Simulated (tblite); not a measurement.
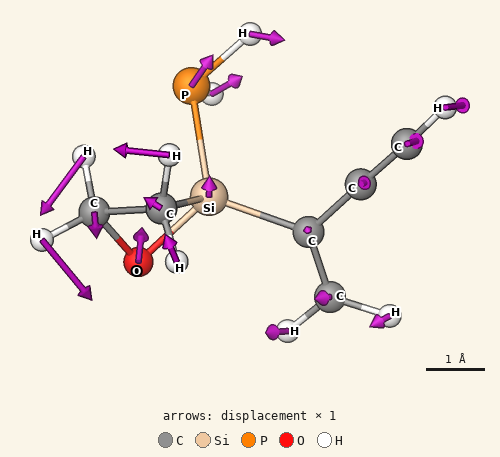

A relaxation of C₆H₉OPSi. The starting structure is drawn; purple arrows show the displacements, at their true length. The two geometries are superimposed by the best rigid fit.

Style: ball-and-stick. Shown face on.

Method: GFN2-xTB geometry optimisation, gas phase in tblite 0.8.0. 

### Which element moves most?

Hydrogen: up to 1.44 Å, against 0.80 Å for oxygen.

### What did the optimiser do to the structure, and how much energy did it gain?

After 151 geometry steps the energy has fallen by 53.1 kcal/mol. The atom that moves furthest after the best rigid fit is an H atom (1.44 Å). Largest moves by element: H 1.44 Å, O 0.80 Å, P 0.77 Å, C 0.66 Å, Si 0.41 Å. Among the contacts that change: H–P 1.484 → 1.382 Å, H–P 1.466 → 1.385 Å, P–Si 2.187 → 2.248 Å, C–Si 1.846 → 1.906 Å. Among the angles between lasting bonds that change: Si–P–H 108.1° → 93.1°, C–C–O 87.3° → 101.2°, H–P–H 105.2° → 92.6°. Among other motions, torsion angles change about C–O by about 50°, C–C by about 45°, C–Si by about 40°.

Run time: the GFN2-xTB geometry optimisation behind this (18 atoms in its input) needed 2.5 s of wall time on one thread of Intel Xeon Platinum 8259CL, with a peak memory of 0.18 GiB. The host was shared with other jobs.
